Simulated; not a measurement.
# CCl2F2: a trial structure relaxed

Aim: relax CCl2F2 from this start, ThCr2Si2 type (I4/mmm, No. 139), and see where it ends.

Computed with an electronic-structure code (DFT PBE, scalar-relativistic, plane waves, PAW, unless a step's input says otherwise).

4 further runs of the same task are left out: 2 that didn't finish, 2 set aside as unsound or not needed. Runs told in other sessions of the task aren't counted.

## 1. The system as given

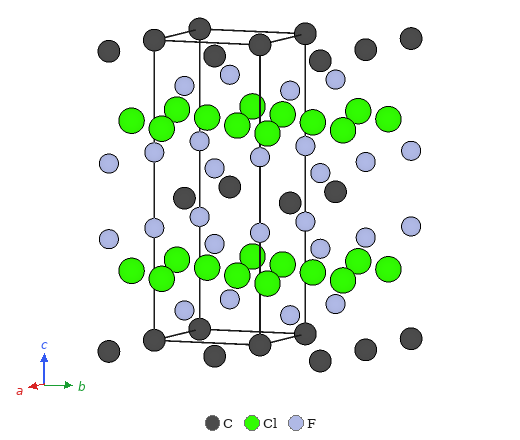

Start, viewed slightly off an axis; carbon dark grey, chlorine green, fluorine light blue. 2×2×1 cells are drawn. Atoms on the faces are drawn again on the opposite ones. The cell drawn here is the conventional one.

As a file:

```
C Cl F
1.0
    -2.11361    2.11361    5.54562
     2.11361   -2.11361    5.54562
     2.11361    2.11361   -5.54562
C Cl F
1 2 2
Direct
  0.00000 0.00000 0.00000
  0.25000 0.75000 0.50000
  0.75000 0.25000 0.50000
  0.62600 0.62600 0.00000
  0.37400 0.37400 0.00000
```

## 2. A first look at the start

input.yaml reads:

```yaml
crystal:
  lattice:
    - [-2.113612537, 2.113612537, 5.5456170524]
    - [2.113612537, -2.113612537, 5.5456170524]
    - [2.113612537, 2.113612537, -5.5456170524]
  atoms:
    - { symbol: C, position: [0.0, 0.0, 0.0] }
    - { symbol: Cl, position: [0.25, 0.75, 0.5] }
    - { symbol: Cl, position: [0.75, 0.25, 0.5] }
    - { symbol: F, position: [0.626, 0.626, 0.0] }
    - { symbol: F, position: [0.374, 0.374, 0.0] }
basis:
  ecutwfc: 420
kpoints:
  mp_grid: { grid: [6, 6, 6] }
hamiltonian:
  xc: pbe
scf:
  occupations: { method: gaussian, width: 0.1 }
  lower_state_search: "off"
output:
  forces: true
  stress: true
  eigenvalues: true
```

Launch:

```
$ dft run input.yaml --threads 1 --pin off --max-ram 2560MiB --backend cpu --events-out ev --progress --plain --runs-dir out
```

Log (excerpt; [...] marks lines left out):

```text
[...]
SCF converged after 13 iterations
Free energy (F): -4011.082606 eV
[...]
E sigma→0 (E₀):  -4011.065581 eV
Entropy (-TS):   -0.034048 eV (-6.810 meV/atom)
Fermi energy:    0.179062 eV
[...]
--- Forces (eV/Å), atoms counted from 1 ---
  atom   1  C     -0.00000000    -0.00000000     0.00000000
  atom   2  Cl     0.00000000     0.00000000     0.00000000
  atom   3  Cl    -0.00000000     0.00000000     0.00000000
  atom   4  F      0.00000000    -0.00000000    -0.66106176
  atom   5  F      0.00000000    -0.00000000     0.66106176
[...]
--- Stress (GPa, compression-positive) ---
       -2.944052       0.000000       0.000000
        0.000000      -2.944052      -0.000000
        0.000000      -0.000000      -3.391584
  P = ⅓ Tr σ = -3.0932 GPa (-30.932 kbar)
--- Band table (eV; the first three rows and the last of 30) ---
  k-point 0: bands = ["-20.2035", "-19.9890", "-14.3145", "-13.0539", "-8.5223", "-3.7348", "-3.7348", "-2.4413", "-2.0382", "-2.0382", "-1.5479", "-1.1000", "-0.9505", "-0.1311", "-0.1311", "0.0872", "0.0872", "0.7855", "0.9020", "0.9020", "8.8831"]
[...]
```

It took 4.8 s on 1 thread of Arm Neoverse V2, shared host; peak memory 0.35 GiB.

Read-out: pressure -3.1 GPa, largest force 0.66 eV/Å, gap on this mesh none (metal). Stress or forces are large, so a loose relaxation on a coarse mesh comes first.

## 3. A loose first relaxation

input.yaml: that of step 2 with these lines changed.

```diff
@@ -24 +24,6 @@
   eigenvalues: true
+relax:
+  adjacent_minimum: "off"
+  f_tol: 0.04
+  max_steps: 70
+  cell: { stress_tol: 0.4 }
```

Launch:

```
$ dft run input.yaml --threads 1 --pin off --max-ram 2560MiB --backend cpu --events-out ev --progress --plain --runs-dir out
```

Log:

```text
Warning: RAYON_NUM_THREADS=1 ignored (pool sized by the plan → 1); use --threads N
basis.fft_grid_basis auto: the FFT boxes are laid along the combinations [[1, 0, 1], [0, 1, 1], [0, 0, 1]] of the cell's own vectors, 4.227, 4.227 and 6.300 Å long. The dense box has 30×30×45 points. Along the cell's own vectors, as sized, it would have 45×45×45, 2.25 times as many. Of the 16 symmetry operations that the crystal satisfies within crystal.symmetry.tolerance (time reversal apart; of a slab, those that keep its plane) the dense box along the cell's own vectors carries 16, and the one as laid loses 12 of those. basis.fft_grid_basis: typed keeps the cell's own vectors: state it where this run's energies or levels are differenced outside the engine with another run's, or held beside a run that keeps those vectors.
Engine: dft, aarch64-unknown-linux-gnu
Pseudopotentials: kind: paw
Pseudopotential: C, paw, valence charge 4, recommended cutoff 420 eV (normal), C.paw
Pseudopotential: Cl, paw, valence charge 7, recommended cutoff 420 eV (normal), Cl.paw
Pseudopotential: F, paw, valence charge 7, recommended cutoff 420 eV (normal), F.paw
Functional definition: PBE
  parameter kappa = 0.804
  parameter beta = 0.06672455060314922
  exchange = pbe_x(kappa = kappa, mu = beta*pi^2/3)
  correlation = pbe_c(beta = beta)
Crystal: 5 atoms, lattice volume = 99.097 Å³
Basis set: ecut = 420 eV, 1951 PW (Γ), FFT grids on a1+a3, a2+a3, a3, exchange–correlation on 60×60×90 points (8 copies of the dense FFT grid, shifted against one another)
Bands: 21, of which v1, the nominal top of the filled ones, is band 16 counted from 1 (15 counted from 0)
Symmetry: 16 space group operations
Space group: I4/mmm (ITA 139), of the structure as read, at distance tolerance 4.6e-5 Å
k-points: 30 of 216
Non-local potential: C, projectors of the file, l = 0: 2, l = 1: 2, l = 2: 1
Non-local potential: Cl, projectors of the file, l = 0: 2, l = 1: 2, l = 2: 2
Non-local potential: F, projectors of the file, l = 0: 2, l = 1: 2, l = 2: 1
PAW form: soft (Blöchl's): semilocal exchange-correlation on the pseudo side does not see the compensation charge
PAW one-centre angular grid: C, 110 points (default); XC on 64 Gauss nodes
PAW one-centre angular grid: Cl, 110 points (default); XC on 64 Gauss nodes
PAW one-centre angular grid: F, 110 points (default); XC on 64 Gauss nodes
Initial density: superposition of atomic densities (neutral atoms: chi_scale 0, normalization atom), corrected by the library's trained network
Initial wavefunctions: pseudopotential atomic-orbital guess
Functional: x = pbe(κ = 0.804, μ = 0.2195149727645171), c = pbe(β = 0.06672455060314922)
SCF iter   1: F=—  HF=-4011.296143 eV  |F-HF|=—  |Δ(HF+E_count)|=         —  Δρ=4.42e-2  dr2=4.23e0  ethr=1.77e-3  ⟨swp⟩=6.4  Hψ=2957  notcnv=0
preconditioner: auto → LDOS  [metal: Δε(μ)=0.008 eV  Ē_g=8.517 eV  σ=0.100 eV  W_gap=0.04  n_scr=22 (ndim 8)  ℏωp=21.1 eV  f_vac=0.049  D(μ)=3.75/eV (n_scr^D=32)  β→1.0]
SCF iter   2: F=—  HF=-4013.193539 eV  |F-HF|=—  |Δ(HF+E_count)|=    1.90e0  Δρ=2.14e-1  dr2=9.89e1  ethr=1.77e-3  ⟨swp⟩=2.3  Hψ=1382  notcnv=0  recentre
SCF iter   3: F=—  HF=-4011.168071 eV  |F-HF|=—  |Δ(HF+E_count)|=    2.03e0  Δρ=3.22e-2  dr2=2.18e0  ethr=1.77e-3  ⟨swp⟩=2.3  Hψ=1256  notcnv=0
SCF iter   4: F=—  HF=-4011.095391 eV  |F-HF|=—  |Δ(HF+E_count)|=   7.27e-2  Δρ=1.36e-2  dr2=3.36e-1  ethr=1.77e-3  ⟨swp⟩=1.0  Hψ=838  notcnv=0
SCF iter   5: F=—  HF=-4011.086597 eV  |F-HF|=—  |Δ(HF+E_count)|=   8.79e-3  Δρ=8.75e-3  dr2=1.85e-1  ethr=1.05e-3  ⟨swp⟩=1.0  Hψ=630  notcnv=0
SCF iter   6: F=—  HF=-4011.082669 eV  |F-HF|=—  |Δ(HF+E_count)|=   3.93e-3  Δρ=1.18e-3  dr2=1.01e-3  ethr=5.79e-4  ⟨swp⟩=1.0  Hψ=638  notcnv=0
SCF iter   7: F=—  HF=-4011.083203 eV  |F-HF|=—  |Δ(HF+E_count)|=   5.34e-4  Δρ=3.21e-3  dr2=1.99e-2  ethr=3.15e-6  ⟨swp⟩=2.4  Hψ=1075  notcnv=0
SCF iter   8: F=—  HF=-4011.083558 eV  |F-HF|=—  |Δ(HF+E_count)|=   3.55e-4  Δρ=4.08e-3  dr2=3.35e-2  ethr=3.15e-6  ⟨swp⟩=1.0  Hψ=638  notcnv=0
SCF iter   9: F=—  HF=-4011.082791 eV  |F-HF|=—  |Δ(HF+E_count)|=   7.67e-4  Δρ=1.55e-3  dr2=4.88e-3  ethr=3.15e-6  ⟨swp⟩=1.0  Hψ=630  notcnv=0
SCF iter  10: F=—  HF=-4011.082670 eV  |F-HF|=—  |Δ(HF+E_count)|=   1.21e-4  Δρ=3.93e-4  dr2=3.44e-4  ethr=3.15e-6  ⟨swp⟩=1.0  Hψ=630  notcnv=0
SCF iter  11: F=—  HF=-4011.082663 eV  |F-HF|=—  |Δ(HF+E_count)|=   7.29e-6  Δρ=6.56e-5  dr2=9.11e-6  ethr=1.07e-6  ⟨swp⟩=1.0  Hψ=630  notcnv=0
SCF iter  12: F=—  HF=-4011.082606 eV  |F-HF|=—  |Δ(HF+E_count)|=   5.75e-5  Δρ=4.27e-6  dr2=3.48e-8  ethr=3.13e-10  ⟨swp⟩=3.7  Hψ=2306  notcnv=0
SCF iter  13: F=-4011.082606 eV  HF=-4011.082606 eV  |F-HF|=1.98e-9  |Δ(HF+E_count)|=   9.92e-9  Δρ=9.96e-7  dr2=2.32e-9  ethr=1.09e-10  ⟨swp⟩=2.0  Hψ=1869  notcnv=0
SCF 1 converged in 13 iterations: F = -4011.082606 eV  dr2 = 2.32e-9
relax step   1: F+E_penalty+E_count = -4011.08260552 eV  Δ(F+E_penalty+E_count) = +0.000e0 eV  max|allowed force component| = 6.611e-1 eV/Å  Δτ_max = 0.0000 Å  P = -3.093 GPa  Ω = 99.097 Å³  (13 SCF iters, dr2 threshold 1.00e-7 eV, accepted)
[... from here on, the SCF cycles and remarks between the steps are left out ...]
relax step   2: F+E_penalty+E_count = -4011.49564352 eV  Δ(F+E_penalty+E_count) = -4.130e-1 eV  max|allowed force component| = 4.618e-1 eV/Å  Δτ_max = 0.1961 Å  P = -2.814 GPa  Ω = 89.986 Å³  energy of the carried Pulay correction = +1.753e-2 eV  (8 SCF iters, dr2 threshold 5.00e-7 eV, accepted)
relax step   3: F+E_penalty+E_count = -4011.74178100 eV  Δ(F+E_penalty+E_count) = -2.461e-1 eV  max|allowed force component| = 2.120e-2 eV/Å  Δτ_max = 0.1948 Å  P = +1.092 GPa  Ω = 80.263 Å³  energy of the carried Pulay correction = +3.822e-2 eV  (10 SCF iters, dr2 threshold 5.00e-7 eV, accepted)
relax step   4: F+E_penalty+E_count = -4011.95958860 eV  Δ(F+E_penalty+E_count) = -2.178e-1 eV  max|allowed force component| = 3.255e-1 eV/Å  Δτ_max = 0.0542 Å  P = +1.600 GPa  Ω = 79.318 Å³  energy of the carried Pulay correction = +4.035e-2 eV  (7 SCF iters, dr2 threshold 5.00e-7 eV, accepted)
relax step   5: F+E_penalty+E_count = -4012.32511350 eV  Δ(F+E_penalty+E_count) = -3.655e-1 eV  max|allowed force component| = 1.334e-1 eV/Å  Δτ_max = 0.0238 Å  P = +0.754 GPa  Ω = 78.994 Å³  energy of the carried Pulay correction = +4.108e-2 eV  (8 SCF iters, dr2 threshold 5.00e-7 eV, accepted)
relax step   6: F+E_penalty+E_count = -4012.71544579 eV  Δ(F+E_penalty+E_count) = -3.903e-1 eV  max|allowed force component| = 2.615e-1 eV/Å  Δτ_max = 0.0261 Å  P = +0.288 GPa  Ω = 78.356 Å³  energy of the carried Pulay correction = +4.254e-2 eV  (8 SCF iters, dr2 threshold 5.00e-7 eV, accepted)
relax step   7: F+E_penalty+E_count = -4013.12549527 eV  Δ(F+E_penalty+E_count) = -4.100e-1 eV  max|allowed force component| = 4.077e-1 eV/Å  Δτ_max = 0.0730 Å  P = +1.041 GPa  Ω = 76.570 Å³  energy of the carried Pulay correction = +4.668e-2 eV  (8 SCF iters, dr2 threshold 5.00e-7 eV, accepted)
relax step   8: F+E_penalty+E_count = -4013.39209435 eV  Δ(F+E_penalty+E_count) = -2.666e-1 eV  max|allowed force component| = 7.623e-1 eV/Å  Δτ_max = 0.0588 Å  P = +2.289 GPa  Ω = 74.523 Å³  energy of the carried Pulay correction = +5.152e-2 eV  (7 SCF iters, dr2 threshold 5.00e-7 eV, accepted)
relax step   9: F+E_penalty+E_count = -4013.53182832 eV  Δ(F+E_penalty+E_count) = -1.397e-1 eV  max|allowed force component| = 1.957e-1 eV/Å  Δτ_max = 0.0819 Å  P = +0.641 GPa  Ω = 75.870 Å³  energy of the carried Pulay correction = +4.832e-2 eV  (10 SCF iters, dr2 threshold 5.00e-7 eV, accepted)
relax step  10: F+E_penalty+E_count = -4013.53573035 eV  Δ(F+E_penalty+E_count) = -3.902e-3 eV  max|allowed force component| = 8.571e-4 eV/Å  Δτ_max = 0.0103 Å  P = -0.071 GPa  Ω = 76.476 Å³  energy of the carried Pulay correction = +4.689e-2 eV  (5 SCF iters, dr2 threshold 5.00e-7 eV, accepted)
relax step  11: F+E_penalty+E_count = -4013.80419312 eV  Δ(F+E_penalty+E_count) = -2.685e-1 eV  max|allowed force component| = 1.667e-1 eV/Å  Δτ_max = 0.0000 Å  P = +3.013 GPa  Ω = 76.476 Å³  stress off target by 8.76e0 GPa  SCF on the basis re-selected at this cell (its energy is not comparable with the rows above)  (8 SCF iters)
relax step  12: F+E_penalty+E_count = -4013.93560658 eV  Δ(F+E_penalty+E_count) = -1.314e-1 eV  max|allowed force component| = 6.633e-2 eV/Å  Δτ_max = 0.0279 Å  P = +2.155 GPa  Ω = 78.747 Å³  energy of the carried Pulay correction = -5.949e-3 eV  (7 SCF iters, dr2 threshold 5.00e-7 eV, accepted)
relax step  13: F+E_penalty+E_count = -4014.00448030 eV  Δ(F+E_penalty+E_count) = -6.887e-2 eV  max|allowed force component| = 2.502e-2 eV/Å  Δτ_max = 0.0241 Å  P = +0.450 GPa  Ω = 82.177 Å³  energy of the carried Pulay correction = -1.408e-2 eV  (7 SCF iters, dr2 threshold 5.00e-7 eV, accepted)
relax step  14: F+E_penalty+E_count = -4014.02025873 eV  Δ(F+E_penalty+E_count) = -1.578e-2 eV  max|allowed force component| = 6.679e-3 eV/Å  Δτ_max = 0.0220 Å  P = +0.493 GPa  Ω = 83.499 Å³  energy of the carried Pulay correction = -1.776e-2 eV  (7 SCF iters, dr2 threshold 5.00e-7 eV, accepted)
relax step  15: F+E_penalty+E_count = -4014.02042611 eV  Δ(F+E_penalty+E_count) = -1.674e-4 eV  max|allowed force component| = 5.322e-3 eV/Å  Δτ_max = 0.0002 Å  P = -0.010 GPa  Ω = 84.082 Å³  energy of the carried Pulay correction = -1.887e-2 eV  (4 SCF iters, dr2 threshold 5.00e-7 eV, accepted)
relax step  16: F+E_penalty+E_count = -4014.08599899 eV  Δ(F+E_penalty+E_count) = -6.557e-2 eV  max|allowed force component| = 9.410e-4 eV/Å  Δτ_max = 0.0000 Å  P = +1.081 GPa  Ω = 84.082 Å³  stress off target by 2.33e0 GPa  SCF on the basis re-selected at this cell (its energy is not comparable with the rows above)  (7 SCF iters)
relax step  17: F+E_penalty+E_count = -4014.10518156 eV  Δ(F+E_penalty+E_count) = -1.918e-2 eV  max|allowed force component| = 6.566e-2 eV/Å  Δτ_max = 0.0164 Å  P = +0.416 GPa  Ω = 87.007 Å³  energy of the carried Pulay correction = -7.592e-3 eV  (6 SCF iters, dr2 threshold 5.00e-7 eV, accepted)
relax step  18: F+E_penalty+E_count = -4014.09180651 eV  Δ(F+E_penalty+E_count) = +1.338e-2 eV  max|allowed force component| = 2.910e-1 eV/Å  Δτ_max = 0.0461 Å  P = +0.155 GPa  Ω = 90.012 Å³  energy of the carried Pulay correction = -1.775e-2 eV  (9 SCF iters, dr2 threshold 5.00e-7 eV, rejected (line search))
relax step  19: F+E_penalty+E_count = -4014.10557440 eV  Δ(F+E_penalty+E_count) = -3.928e-4 eV  max|allowed force component| = 1.183e-2 eV/Å  Δτ_max = 0.0143 Å  P = +0.079 GPa  Ω = 88.606 Å³  energy of the carried Pulay correction = -1.262e-2 eV  (9 SCF iters, accepted)
relax step  20: F+E_penalty+E_count = -4014.12267246 eV  Δ(F+E_penalty+E_count) = -1.710e-2 eV  max|allowed force component| = 1.057e-2 eV/Å  Δτ_max = 0.0000 Å  P = +0.216 GPa  Ω = 88.606 Å³  stress off target by 6.49e-1 GPa  SCF on the basis re-selected at this cell (its energy is not comparable with the rows above)  (6 SCF iters)
relax step  21: F+E_penalty+E_count = -4014.12321435 eV  Δ(F+E_penalty+E_count) = -5.419e-4 eV  max|allowed force component| = 7.320e-3 eV/Å  Δτ_max = 0.0108 Å  P = +0.048 GPa  Ω = 90.006 Å³  energy of the carried Pulay correction = -3.244e-3 eV  (5 SCF iters, dr2 threshold 5.00e-7 eV, accepted)
relax step  22: F+E_penalty+E_count = -4014.12681438 eV  Δ(F+E_penalty+E_count) = -3.600e-3 eV  max|allowed force component| = 6.783e-3 eV/Å  Δτ_max = 0.0000 Å  P = +0.075 GPa  Ω = 90.006 Å³  stress off target by 2.98e-1 GPa  SCF on the basis re-selected at this cell (its energy is not comparable with the rows above)  (5 SCF iters)
basis re-selected at this cell: Δ(F+E_penalty+E_count) = -3.600e-3 eV, ΔP = +0.027 GPa vs the last step (what re-selecting the basis moved, of the pressure what is left beyond the Pulay correction that the steps carried, after the strain that the cell walked since its last selection, with what the two solves' SCF thresholds leave and, on support functions, any second-order correction that the steps lacked; it is no measure of the basis error at this ecutwfc). This SCF's stress stands 2.98e-1 GPa from its target on what of the cell is left free (relax.cell.stress_tol is 4.00e-1 GPa) and its largest allowed force component is 6.78e-3 eV/Å (relax.f_tol is 4.00e-2 eV/Å): within both
SCF converged after 5 iterations
Free energy (F): -4014.126814 eV
Harris-Foulkes:  -4014.126814 eV  (|F-HF|=4.47e-10)
Internal energy: -4014.113498 eV  (E = F + TS)
E sigma→0 (E₀):  -4014.120156 eV
Entropy (-TS):   -0.013316 eV (-2.663 meV/atom)
Fermi energy:    1.412096 eV
--- Per-component energies (eV) ---
  E_band       = -180.293063
  E_kinetic    = 789.641686
  E_local      = -1905.798398  (includes V_loc(G=0)·N_el)
  E_nonlocal   = 234.602297
  E_hartree    = 659.803921
  E_xc         = -411.982172
  E_vxc        = -494.656421  (∫ρ·V_xc dr)
  E_paw        = -1811.679288  (= ΣΔE_a)
  E_vpaw       = -123.694865  (= ΣTr[D̂ρ^β])
  E_aug_tail   = 0.004201  (compensation charges beyond the density's cutoff)
  E_ewald      = -1568.705746
  E_smearing   = -0.013316  (= −TS)
  E_closure    = -0.000000  (closes the sum)
  Σ components = -4014.126814   (vs F -4014.126814, Δ=0.00e0)
--- Forces (eV/Å), atoms counted from 1 ---
  atom   1  C     -0.00000000     0.00000000     0.00000000
  atom   2  Cl     0.00000000     0.00000000     0.00000000
  atom   3  Cl    -0.00000000    -0.00000000     0.00000000
  atom   4  F      0.00000000     0.00000000    -0.00678300
  atom   5  F      0.00000000     0.00000000     0.00678300
  max |Σ_I F_I| component: 2.60e-18 eV/Å
--- Stress (GPa, compression-positive) ---
       -0.036552       0.000000       0.000000
        0.000000      -0.036552      -0.000000
        0.000000       0.000000       0.297620
  P = ⅓ Tr σ = 0.0748 GPa (0.748 kbar)
--- Band table (eV; the first three rows and the last of 30) ---
  k-point 0: bands = ["-19.2750", "-18.8505", "-17.4954", "-10.6760", "-7.7724", "-4.9058", "-4.9058", "-3.9125", "-0.8906", "-0.8109", "-0.8109", "-0.0677", "-0.0677", "0.5558", "1.0764", "1.1283", "2.4781", "2.4781", "3.3032", "3.3032", "6.0853"]
  k-point 1: bands = ["-19.2317", "-18.8239", "-16.9195", "-11.9925", "-7.7197", "-5.6998", "-3.4126", "-2.5244", "-1.1656", "-1.1279", "-0.5708", "-0.3306", "-0.1892", "-0.1851", "0.3903", "0.6585", "1.6403", "1.8843", "2.3649", "3.6493", "8.1547"]
  k-point 2: bands = ["-19.1534", "-18.7733", "-15.3763", "-13.5674", "-7.4243", "-6.8922", "-4.9897", "-2.1580", "-1.7433", "-1.2903", "-0.8452", "-0.6803", "-0.6567", "-0.4307", "0.6874", "1.7012", "1.8652", "1.9427", "2.2284", "4.4539", "9.0823"]
  k-point 29: bands = ["-19.2716", "-18.8560", "-17.4931", "-10.6760", "-7.7725", "-4.9059", "-4.9059", "-3.9427", "-0.8069", "-0.8069", "-0.7006", "-0.0722", "-0.0722", "0.4422", "1.0275", "1.0765", "2.4787", "2.4787", "3.3029", "3.3029", "6.0770"]
--- Relaxed structure (18 steps of the walk, 17 accepted, 4 SCFs on fresh bases) ---
  F+E_penalty+E_count = -4014.12681438 eV   max|allowed force component| = 6.783e-3 eV/Å   (the final SCF, on the basis selected at the relaxed cell)
  cell:  # Å, volume = 90.0059 Å³
    - [-1.659927480390874, 1.659927480390874, 8.166438784204354]
    - [1.659927480390874, -1.659927480390874, 8.166438784204354]
    - [1.659927480390874, 1.659927480390874, -8.166438784204354]
  atoms:
    - { symbol: C, position: [-1.2512392829043706e-19, -1.251239282904373e-19, -3.441481783228239e-35] }
    - { symbol: Cl, position: [0.25, 0.75, 0.5] }
    - { symbol: Cl, position: [0.75, 0.25, 0.5] }
    - { symbol: F, position: [0.5721979615454302, 0.5721979615454302, -2.987966246426279e-34] }
    - { symbol: F, position: [0.42780203845456977, 0.42780203845456977, -2.515882610317278e-34] }
```

Wall time 79 s (1 thread of Arm Neoverse V2, shared host); peak memory 0.37 GiB.

Relaxation path:

| step | energy from step 1 (eV/cell) | largest force component (eV/Å) | pressure (GPa) | volume (Å³) |
| --- | --- | --- | --- | --- |
| 1 | 0.0000 | 0.6611 | -3.09 | 99.10 |
| 2 | -0.4130 | 0.4618 | -2.81 | 89.99 |
| 3 | -0.6592 | 0.0212 | 1.09 | 80.26 |
| 4 | -0.8770 | 0.3255 | 1.60 | 79.32 |
| 5 | -1.2425 | 0.1334 | 0.75 | 78.99 |
| 6 | -1.6328 | 0.2615 | 0.29 | 78.36 |
| 7 | -2.0429 | 0.4077 | 1.04 | 76.57 |
| 8 | -2.3095 | 0.7623 | 2.29 | 74.52 |
| 9 | -2.4492 | 0.1957 | 0.64 | 75.87 |
| 10 | -2.4531 | 0.0009 | -0.07 | 76.48 |
| 11 | -2.7216 | 0.1667 | 3.01 | 76.48 |
| 12 | -2.8530 | 0.0663 | 2.16 | 78.75 |
| 13 | -2.9219 | 0.0250 | 0.45 | 82.18 |
| 14 | -2.9377 | 0.0067 | 0.49 | 83.50 |
| 15 | -2.9378 | 0.0053 | -0.01 | 84.08 |
| 16 | -3.0034 | 0.0009 | 1.08 | 84.08 |
| 17 | -3.0226 | 0.0657 | 0.42 | 87.01 |
| 18 | -3.0092 | 0.2910 | 0.15 | 90.01 |
| 19 | -3.0230 | 0.0118 | 0.08 | 88.61 |
| 20 | -3.0401 | 0.0106 | 0.22 | 88.61 |
| 21 | -3.0406 | 0.0073 | 0.05 | 90.01 |
| 22 | -3.0442 | 0.0068 | 0.07 | 90.01 |

Step 1 is the start. Steps 11, 16, 20, 22 each repeat the geometry before them on a plane-wave basis chosen anew, so the energy can jump there without any move. Step 18 was tried and not accepted.

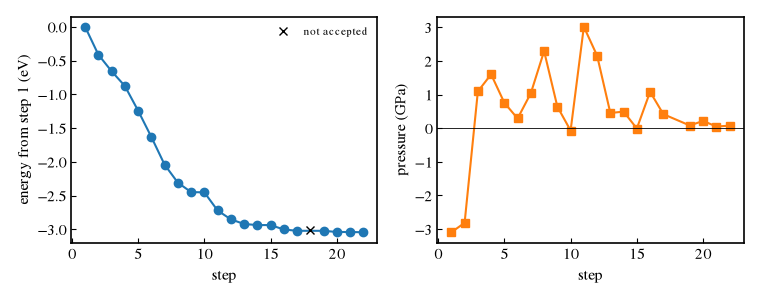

Energy and pressure along the relaxation.

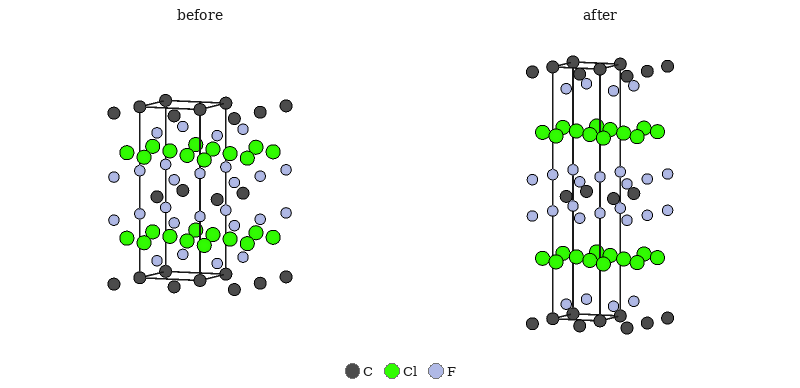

The structure before (left) and after (right) the relaxation, drawn at the same scale.

Lengths and angles in the start's conventional setting:

|  | before | after | change |
| --- | --- | --- | --- |
| a (Å) | 4.227 | 3.320 | -21.5 % |
| b (Å) | 4.227 | 3.320 | -21.5 % |
| c (Å) | 11.091 | 16.333 | +47.3 % |
| volume (Å³/atom) | 19.82 | 18.00 | -9.2 % |
| shortest distance (Å) | 2.522 | 2.347 | -6.9 % |
| space group (0.01 Å) | I4/mmm | I4/mmm | same |

The run keeps the 16 symmetry operations of the start, so it could not have lowered the symmetry.

(Part 1 of 2 ends here.)
